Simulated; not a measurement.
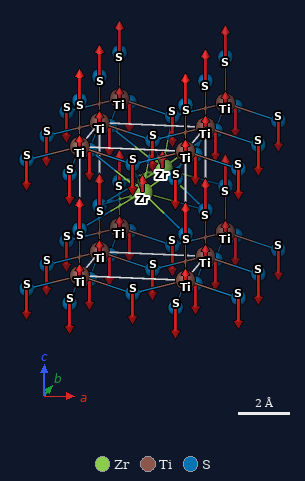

A relaxation of crystalline ZrTiS$_{3}$ (a generated structure, set up in P4mm) (coarse preliminary run). The starting structure is drawn; red arrows show the displacements (the part carried along by the change of the cell is left out), 5 times their true length.

Style: ball-and-stick. Shown: the cell of the calculation, repeated 1 × 2 × 1 with one cell outlined, slightly off an axis.

Theory: DFT PBE, scalar-relativistic, plane waves, PAW.

The input:
```yaml
crystal:
  lattice:
    - [4.26699987, 0.0, 0.0]
    - [0.0, 4.26699987, 0.0]
    - [0.0, 0.0, 5.24418611]
  atoms:
    - { symbol: Zr, position: [0.5, 0.5, 0.57080001] }
    - { symbol: Ti, position: [0.0, 0.0, 0.0], spin: 1.0 }
    - { symbol: S, position: [0.5, 0.0, 0.88059998] }
    - { symbol: S, position: [0.0, 0.5, 0.88059998] }
    - { symbol: S, position: [0.0, 0.0, 0.35800001] }
basis:
  ecutwfc: 420
kpoints:
  mp_grid: { grid: [4, 4, 4] }
hamiltonian:
  xc: pbe
scf:
  occupations: { method: gaussian, width: 0.1 }
  lower_state_search: "off"
output:
  forces: true
  stress: true
  eigenvalues: true
  populations: true
magnetization:
  spin_polarized: true
relax:
  adjacent_minimum: "off"
  f_tol: 0.04
  max_steps: 70
  cell: { stress_tol: 0.4 }
```

Launched with:
```bash
dft run input.yaml --threads 1 --pin off --max-ram 2560MiB --backend cpu --events-out ev --progress --plain --runs-dir out
```

### Which element moves most?

Sulfur: up to 0.27 Å, against 0.15 Å for zirconium.

### What happened in the run?

After 9 accepted moves (11 points after the start) the energy has fallen by 509 meV per atom. The largest force component goes from 11 to 0.019 eV/Å. Pressure: 20.72 GPa at the start and −0.07 GPa at the end. The line search rejected the trial step at point 5 of the run. The SCF was repeated once at an unchanged geometry on a basis and grid sized afresh for the cell, which shifted the energy by 1.7 meV per atom at most. The largest move relative to the cell is that of S5, 0.27 Å along +c. By element the largest moves are S 0.27 Å, Zr 0.15 Å, Ti 0.11 Å. Cell: a = b 4.267 → 4.307 Å (+0.9 %), c 5.244 → 5.994 Å (+14.3 %). Volume +16.4 %. Near-neighbour distances that change, for instance: Ti2–S5 1.877 → 2.311 Å, Ti2–S3 2.223 → 2.412 Å, Zr1–S3 2.682 → 2.589 Å, Zr1–S5 3.217 → 3.258 Å. Bond angles that change, for instance: Ti2–S3–Ti2 147.3° → 126.5°, S3–Ti2–S3 147.3° → 126.5°, S3–Ti2–S5 106.4° → 116.8°. The space group stays P4mm (No. 99). The run may lie on a higher electronic state than the lowest, so the end point isn't shown to be the ground-state structure. The run took 54 s on 1 thread of AMD EPYC 9R45 96-Core Processor (Zen 5) (shared host), peak memory 0.57 GiB.
